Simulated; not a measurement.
## Si₁₆B: molecular dynamics (part 1 of 3)

System: Si₁₆B (defect cell, 17 atoms in the cell).
Method: DFT PBE, scalar-relativistic, plane waves, PAW, PAW set soft_1, spin-polarised.

It belongs to a series of runs on one base structure; here: dynamics from the last frame of the run before. Figures and captions count atoms from 1; the log counts them from 0 in places.

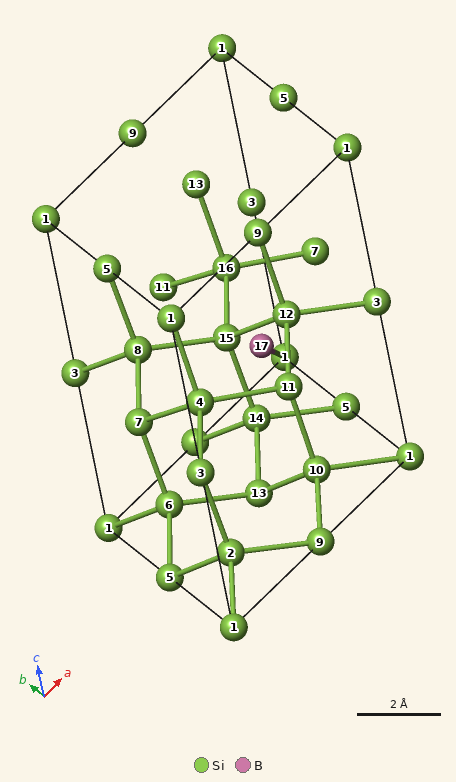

Fig. 1: The structure as given in the input (ball-and-stick view of the cell of the calculation, seen slightly off an axis; atoms are numbered from 1 in the order of the input). An atom can appear more than once, as a periodic image. Near neighbours in the periodic cell (some may lie outside the picture): Si has 1 B at 2.05 to 2.10 Å and 4 Si at 2.31 to 2.49 Å; Si has 4 Si at 2.31 to 2.41 Å; B has 3 Si at 2.05 to 2.10 Å.

Input
```yaml
accuracy: low
crystal:
  lattice:
    - [0.0, 5.43, 5.43]
    - [5.43, 0.0, 5.43]
    - [5.43, 5.43, 0.0]
  atoms:
    - { symbol: Si, position: [0.00895223, 0.00888243, -0.0076121] }
    - { symbol: Si, position: [0.12192052, 0.12103066, 0.1355447] }
    - { symbol: Si, position: [-0.0093034, -0.01014851, 0.50960432] }
    - { symbol: Si, position: [0.12073062, 0.1204615, 0.62304858] }
    - { symbol: Si, position: [-0.00445713, 0.49430391, 0.00494706] }
    - { symbol: Si, position: [0.12222767, 0.61272209, 0.13280831] }
    - { symbol: Si, position: [-0.00157112, 0.4944492, 0.50613288] }
    - { symbol: Si, position: [0.12361831, 0.61589074, 0.63201602] }
    - { symbol: Si, position: [0.49541965, -0.0049464, 0.00540998] }
    - { symbol: Si, position: [0.61156717, 0.12473567, 0.13263823] }
    - { symbol: Si, position: [0.49481028, -0.00159691, 0.50612363] }
    - { symbol: Si, position: [0.61680113, 0.12328776, 0.63218868] }
    - { symbol: Si, position: [0.50523877, 0.50786204, -0.00868568] }
    - { symbol: Si, position: [0.62434235, 0.62385971, 0.13079856] }
    - { symbol: Si, position: [0.49713967, 0.49681801, 0.50302453] }
    - { symbol: Si, position: [0.62721779, 0.62726643, 0.6146308] }
    - { symbol: B, position: [0.81407405, 0.81659557, 0.19840647], spin: 1.0 }
magnetization:
  spin_polarized: true
basis:
  ecutwfc: 420.0
kpoints:
  mp_grid: { grid: [2, 2, 2] }
hamiltonian:
  xc: pbe
  pseudopotentials: { kind: paw, paw: { folder: soft_1 } }
scf:
  occupations: { method: fermi_dirac, width: 0.05 }
  lower_state_search: "off"
md:
  timestep: 1.5
  n_steps: 160
  ensemble: nvt_nose_hoover
  temperature: 2100.0
  initial_velocities: maxwell_boltzmann
  seed: 495193
  nose_hoover: { tau: 50.0, chain_length: 1 }
```

Hardware: 1 thread of Intel Xeon (Granite Rapids), 32 GiB of memory available, shared host.

Launch command:
```bash
dft run input.yaml --threads 1 --pin off --max-ram 3072MiB --backend cpu --events-out ev --progress --plain --runs-dir out
```

Log
```
Warning: md: disabling space-group detection — thermal motion breaks the input geometry's symmetry, so no spatial operation reduces the k-mesh or symmetrises the density; time reversal is kept, so that k and −k are solved as one point where they differ and the mesh holds both, and exact exchange and, on two spinor components, a DFT+U term hold to it where the run has them: on two components no moment then forms, and a state that bears one, which a typed moment (crystal.atoms[].spin; refused beside efield: under a hybrid functional) reaches, can lie lower, under hf by electronvolts; crystal.symmetry.detect: false (a key that needs symmetry detection or time reversal refuses this as the deck is read) with time_reversal: false beside it drops time reversal too
Engine: dft, x86_64-unknown-linux-gnu
Pseudopotentials: kind: paw
Pseudopotential: Si, paw, valence charge 4, recommended cutoff 420 eV (normal), [file]
Pseudopotential: B, paw, valence charge 3, recommended cutoff 420 eV (normal), [file]
Functional definition: PBE
  parameter kappa = 0.804
  parameter beta = 0.06672455060314922
  exchange = pbe_x(kappa = kappa, mu = beta*pi^2/3)
  correlation = pbe_c(beta = beta)
Crystal: 17 atoms, lattice volume = 320.206 Å³
Basis set: ecut = 420 eV, 6231 PW (Γ), exchange–correlation on 108×108×108 points (8 copies of the dense FFT grid, shifted against one another)
Bands: 51, of which v1, the nominal top of the filled ones, is band 34 counted from 1 (33 counted from 0)
Symmetry: 1 space group operations
k-points: 8
Non-local potential: Si, projectors of the file, l = 0: 2, l = 1: 2, l = 2: 1
Non-local potential: B, projectors of the file, l = 0: 2, l = 1: 2, l = 2: 1
PAW form: soft (Blöchl's): semilocal exchange-correlation on the pseudo side does not see the compensation charge
PAW one-centre angular grid: Si, 110 points (default); XC on 64 Gauss nodes
PAW one-centre angular grid: B, 110 points (default); XC on 64 Gauss nodes
Initial density: superposition of atomic densities (chi_scale 0.1, normalization cell)
Starting moments: Σ|m| = 1 μB on 1 of 17 sites
Initial wavefunctions: pseudopotential atomic-orbital guess
Functional: x = pbe(κ = 0.804, μ = 0.2195149727645171), c = pbe(β = 0.06672455060314922)
SCF iter   1: F=—  HF=-10326.016767 eV  |F-HF|=—  |Δ(HF+E_count)|=         —  Δρ=2.62e-2 (↑2.34e-2 ↓2.62e-2)  dr2=9.06e0  dr2_m=6.17e-2  M=0.413 μB ∫|m|=0.494 μB  β_m=0.30  ethr=3.10e-3  ⟨swp⟩=10.8  Hψ=5096  notcnv=0  defer=30
preconditioner: auto → Kerker (q_TF=auto, 2.102 Å⁻¹)  [metal: Δε(μ)=0.026 eV  Ē_g=8.128 eV  σ=0.050 eV  W_gap=0.13  n_scr=58 (ndim 8)  ℏωp=17.0 eV  f_vac=0.000  D(μ)=3.53/eV (n_scr^D=14)]
spin=Collinear: Kerker preconditioning applied to the charge; magnetization (m = ρ↑ − ρ↓) channel mixes plain (no charge-response kernel on spin).
SCF iter   2: F=—  HF=-10325.133151 eV  |F-HF|=—  |Δ(HF+E_count)|=   8.84e-1  Δρ=1.97e-2 (↑1.79e-2 ↓1.97e-2)  dr2=4.97e0  dr2_m=4.46e-2  M=0.272 μB ∫|m|=0.374 μB  β_m=0.30  ethr=3.10e-3  ⟨swp⟩=2.2  Hψ=1023  notcnv=0  defer=78
SCF iter   3: F=—  HF=-10324.032137 eV  |F-HF|=—  |Δ(HF+E_count)|=    1.10e0  Δρ=6.27e-3 (↑6.27e-3 ↓3.82e-3)  dr2=3.78e-1  dr2_m=2.96e-2  M=0.280 μB ∫|m|=0.341 μB  β_m=0.30  ethr=3.10e-3  ⟨swp⟩=3.0  Hψ=1402  notcnv=0  defer=78
SCF iter   4: F=—  HF=-10324.010327 eV  |F-HF|=—  |Δ(HF+E_count)|=   2.18e-2  Δρ=3.23e-3 (↑3.23e-3 ↓2.79e-3)  dr2=6.43e-2  dr2_m=1.81e-2  M=0.235 μB ∫|m|=0.295 μB  β_m=0.30  ethr=5.64e-4  ⟨swp⟩=2.9  Hψ=1111  notcnv=0  defer=128
SCF iter   5: F=—  HF=-10324.035344 eV  |F-HF|=—  |Δ(HF+E_count)|=   2.50e-2  Δρ=2.54e-3 (↑2.27e-3 ↓2.54e-3)  dr2=2.29e-2  dr2_m=1.15e-2  M=0.208 μB ∫|m|=0.261 μB  β_m=0.30  ethr=9.59e-5  ⟨swp⟩=2.2  Hψ=1140  notcnv=0  defer=134
SCF iter   6: F=—  HF=-10324.061319 eV  |F-HF|=—  |Δ(HF+E_count)|=   2.60e-2  Δρ=1.69e-3 (↑1.57e-3 ↓1.69e-3)  dr2=1.30e-3  dr2_m=7.50e-3  M=0.184 μB ∫|m|=0.230 μB  β_m=0.30  ethr=3.41e-5  ⟨swp⟩=2.0  Hψ=1362  notcnv=0  defer=134
SCF iter   7: F=—  HF=-10324.066419 eV  |F-HF|=—  |Δ(HF+E_count)|=   5.10e-3  Δρ=1.31e-3 (↑1.31e-3 ↓1.30e-3)  dr2=2.12e-4  dr2_m=4.94e-3  M=0.165 μB ∫|m|=0.204 μB  β_m=0.30  ethr=1.94e-6  ⟨swp⟩=2.1  Hψ=1225  notcnv=0  defer=134
SCF iter   8: F=—  HF=-10324.070113 eV  |F-HF|=—  |Δ(HF+E_count)|=   3.69e-3  Δρ=1.07e-3 (↑1.07e-3 ↓1.05e-3)  dr2=2.76e-5  dr2_m=3.27e-3  M=0.147 μB ∫|m|=0.181 μB  β_m=0.30  ethr=3.16e-7  ⟨swp⟩=3.0  Hψ=1261  notcnv=0  defer=134
Mixer restart at iter 8: flushing history
spin-set hold released at iteration 8 (site moments contracting): the magnetisation degrees of freedom join the quasi-Newton model from the next iteration; the mixer history was flushed
SCF iter   9: F=—  HF=-10324.072502 eV  |F-HF|=—  |Δ(HF+E_count)|=   2.39e-3  Δρ=8.68e-4 (↑8.68e-4 ↓8.60e-4)  dr2=1.71e-5  dr2_m=2.19e-3  M=0.130 μB ∫|m|=0.161 μB  β_m=0.49  ethr=4.12e-8  ⟨swp⟩=3.2  Hψ=1735  notcnv=0  defer=134
SCF iter  10: F=—  HF=-10324.077190 eV  |F-HF|=—  |Δ(HF+E_count)|=   4.69e-3  Δρ=2.58e-4 (↑2.58e-4 ↓2.52e-4)  dr2=2.62e-6  dr2_m=1.91e-4  M=0.065 μB ∫|m|=0.079 μB  β_m=0.82  ethr=2.55e-8  ⟨swp⟩=4.0  Hψ=2077  notcnv=0  defer=134
SCF iter  11: F=—  HF=-10324.077761 eV  |F-HF|=—  |Δ(HF+E_count)|=   5.71e-4  Δρ=6.18e-5 (↑5.99e-5 ↓6.18e-5)  dr2=5.04e-7  dr2_m=1.08e-5  M=0.024 μB ∫|m|=0.030 μB  β_m=0.91  ethr=3.91e-9  ⟨swp⟩=4.0  Hψ=2136  notcnv=0  defer=134
SCF iter  12: F=—  HF=-10324.077835 eV  |F-HF|=—  |Δ(HF+E_count)|=   7.38e-5  Δρ=1.45e-5 (↑1.42e-5 ↓1.45e-5)  dr2=1.67e-7  dr2_m=5.89e-7  M=0.004 μB ∫|m|=0.005 μB  β_m=0.96  ethr=7.52e-10  ⟨swp⟩=4.1  Hψ=2137  notcnv=0  defer=134
iter 13 did not close the SCF: its close was put off for a magnetic moment that had not settled (scf_convergence_deferred on its scf_iter line)
SCF iter  13: F=-10324.077838 eV  HF=-10324.077838 eV  |F-HF|=3.00e-8  |Δ(HF+E_count)|=   2.87e-6  Δρ=4.14e-6 (↑4.14e-6 ↓3.69e-6)  dr2=6.81e-8  dr2_m=3.86e-8  M=0.001 μB ∫|m|=0.001 μB  β_m=0.98  ethr=1.49e-10  ⟨swp⟩=5.5  Hψ=2987  notcnv=0
iter 14 did not close the SCF: its close was put off for a magnetic moment that had not settled (scf_convergence_deferred on its scf_iter line)
SCF iter  14: F=-10324.077838 eV  HF=-10324.077838 eV  |F-HF|=1.92e-9  |Δ(HF+E_count)|=   1.45e-7  Δρ=8.19e-7 (↑8.19e-7 ↓7.88e-7)  dr2=2.71e-9  dr2_m=1.69e-9  M=0.000 μB ∫|m|=0.000 μB  β_m=0.99  ethr=1.02e-10  ⟨swp⟩=2.9  Hψ=2779  notcnv=0
SCF iter  15: F=-10324.077838 eV  HF=-10324.077838 eV  |F-HF|=7.28e-11  |Δ(HF+E_count)|=   6.06e-9  Δρ=1.49e-7 (↑1.45e-7 ↓1.49e-7)  dr2=1.91e-10  dr2_m=5.17e-11  M=-0.000 μB ∫|m|=0.000 μB  ethr=4.04e-12  ⟨swp⟩=1.1  Hψ=2129  notcnv=0
WARN: the starting moments were not kept: the SCF closed with an absolute magnetisation of 3.0e-5 μB, where they sum to 1 μB in size (1 site). That is at most 0.1 of that sum. Measured as dr2_m measures the in/out step, that magnetisation stands 2.1e-11 eV from none, at or under the dr2_threshold of 1.0e-7 eV: it is no larger than a step whose dr2_m would equal this threshold. The system may hold no moment; this SCF shows only that its start led to no more than that. To try another start: raise the starting moments (crystal.atoms[].spin, magnetization.per_species, magnetization.initial_magnetization, or on a non-collinear deck that types none of these the spinor_matrix: blocks that start its atoms; where the total moment is fixed, keep their sum and leave initial_magnetization as it is; typed ones take the place of any that the run laid by itself, positive ones on a crystal's lanthanoids without a Hubbard term where scf.initial_density.shell_occupations: [] is typed) or, if the notice of its spin-set hold's release reads "site moments contracting" or "site moments show no strong build", lengthen the hold (scf.mixing.spin_hold: { on: { confirm: 4 } }). Each may lead to a state that holds a moment. A second SCF, from the converged charge density, with the starting moments and any scf.initial_density.shell_occupations laid on it anew, would have followed, and was not run: the deck does not ask for one (magnetization.retry_lost_moments is false, the default). To let it run, set magnetization.retry_lost_moments: true and run the deck again, where that key's refused combinations let it; where memory then withholds it, that run's warning says so.
SCF 1 converged in 15 iterations: F = -10324.077838 eV  dr2 = 1.91e-10
  greatest PAW one-centre occupation: 0.638 electrons in one spin orbital (limit 2), on the Si atom at site 12 (counted from 0), in its partial waves of l = 0
md step     0: t =     0.00 fs  T =  2100.0 K  F+E_penalty+E_count = -10324.07783823 eV  E_kin = 4.343136 eV  conserved = -10319.73470226 eV  (15 SCF iters)
Initial density: handed on by an earlier stage of this run
Starting moments: Σ|m| = 1 μB on 1 of 17 sites; this step starts from the density that it was given
Initial wavefunctions: those handed on with the density
iter 1 solved again at ethr=1.71e-5 eV; its pass at ethr=3.10e-3 eV (dr2=1.14e-2 eV) is discarded
SCF iter   1: F=—  HF=-10324.024799 eV  |F-HF|=—  |Δ(HF+E_count)|=         —  Δρ=9.90e-4 (↑9.19e-4 ↓9.90e-4)  dr2=1.47e-2  dr2_m=8.01e-5  M=-0.000 μB ∫|m|=0.010 μB  β_m=0.30  ethr=1.71e-5  ⟨swp⟩=5.6  Hψ=4534  notcnv=0  defer=3
preconditioner: auto → Kerker (q_TF=auto, 2.102 Å⁻¹)  [metal: Δε(μ)=0.127 eV  Ē_g=7.984 eV  σ=0.050 eV  W_gap=0.48  n_scr=58 (ndim 8)  ℏωp=17.0 eV  f_vac=0.000  D(μ)=4.53/eV (n_scr^D=14)]
spin=Collinear: Kerker preconditioning applied to the charge; magnetization (m = ρ↑ − ρ↓) channel mixes plain (no charge-response kernel on spin).
SCF iter   2: F=—  HF=-10324.023130 eV  |F-HF|=—  |Δ(HF+E_count)|=   1.67e-3  Δρ=7.27e-4 (↑6.75e-4 ↓7.27e-4)  dr2=7.69e-3  dr2_m=4.71e-5  M=-0.000 μB ∫|m|=0.008 μB  β_m=0.65  ethr=1.71e-5  ⟨swp⟩=1.1  Hψ=834  notcnv=0  defer=1
SCF iter   3: F=—  HF=-10324.021523 eV  |F-HF|=—  |Δ(HF+E_count)|=   1.61e-3  Δρ=7.66e-5 (↑7.66e-5 ↓7.15e-5)  dr2=1.01e-4  dr2_m=1.54e-6  M=0.000 μB ∫|m|=0.003 μB  β_m=0.71  ethr=1.15e-5  ⟨swp⟩=2.3  Hψ=1220  notcnv=0  defer=1
SCF iter   4: F=—  HF=-10324.021523 eV  |F-HF|=—  |Δ(HF+E_count)|=   3.95e-7  Δρ=3.16e-5 (↑3.16e-5 ↓2.89e-5)  dr2=2.78e-5  dr2_m=2.77e-7  M=0.000 μB ∫|m|=0.001 μB  β_m=0.86  ethr=1.51e-7  ⟨swp⟩=2.4  Hψ=1326  notcnv=0  defer=1
[...]
the starting moments were not kept: the SCF closed with an absolute magnetisation of 1.0e-5 μB, where they sum to 1 μB in size (1 site). That is at most 0.1 of that sum. Measured as dr2_m measures the in/out step, that magnetisation stands 5.4e-12 eV from none, at or under the dr2_threshold of 1.0e-7 eV: it is no larger than a step whose dr2_m would equal this threshold.
  greatest PAW one-centre occupation: 0.637 electrons in one spin orbital (limit 2), on the Si atom at site 12 (counted from 0), in its partial waves of l = 0
md step     1: t =     1.50 fs  T =  2073.3 K  F+E_penalty+E_count = -10324.02149660 eV  E_kin = 4.287953 eV  conserved = -10319.73355611 eV  (8 SCF iters)
[... from here on the SCF iterations and repeated set-up lines of each step are left out, up to the last step ...]
md step     2: t =     3.00 fs  T =  1998.6 K  F+E_penalty+E_count = -10323.86541205 eV  E_kin = 4.133515 eV  conserved = -10319.73203838 eV  (8 SCF iters)
md step     3: t =     4.50 fs  T =  1886.0 K  F+E_penalty+E_count = -10323.63011586 eV  E_kin = 3.900554 eV  conserved = -10319.73018849 eV  (8 SCF iters)
md step     4: t =     6.00 fs  T =  1747.0 K  F+E_penalty+E_count = -10323.33990821 eV  E_kin = 3.613006 eV  conserved = -10319.72867767 eV  (8 SCF iters)
md step     5: t =     7.50 fs  T =  1591.8 K  F+E_penalty+E_count = -10323.01590941 eV  E_kin = 3.292076 eV  conserved = -10319.72770796 eV  (8 SCF iters)
md step     6: t =     9.00 fs  T =  1428.5 K  F+E_penalty+E_count = -10322.67395666 eV  E_kin = 2.954357 eV  conserved = -10319.72672948 eV  (8 SCF iters)
md step     7: t =    10.50 fs  T =  1264.7 K  F+E_penalty+E_count = -10322.32955575 eV  E_kin = 2.615549 eV  conserved = -10319.72563320 eV  (8 SCF iters)
```

Cost: the PBE dynamics run behind this (17 atoms in its input) took 21 min (wall time) on one thread of Intel Xeon 6975P-C (Granite Rapids). The machine was shared with other jobs. The program was a development build.
